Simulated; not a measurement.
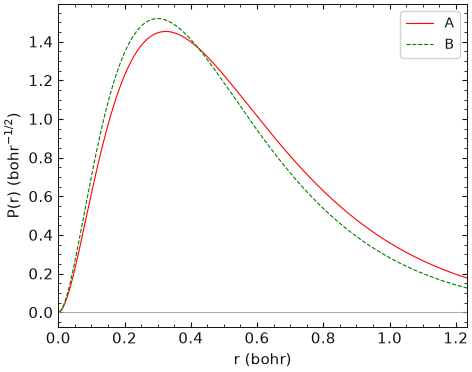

Two nuclei with the same 12 electrons, [Ne] 3s2, were computed: Cl⁵⁺; S⁴⁺. Method: scalar-relativistic Kohn-Sham, exchange-only LDA, spin-polarised, spherical densities, finite nucleus; computed with the in-house radial solver.

The plot shows P(r) = r R(r) of the 2p up orbital in both runs (large components where relativistic).

Question: Assign A and B.

Answer: A is S⁴⁺ (⟨r⟩ = 0.441 bohr, eigenvalue −213.9 eV); B is Cl⁵⁺ (⟨r⟩ = 0.404 bohr, eigenvalue −273.9 eV). The larger nuclear charge pulls the orbital in.

Time and hardware: two timed runs behind this took 3.2 s of wall time each, on one thread (processor not recorded).
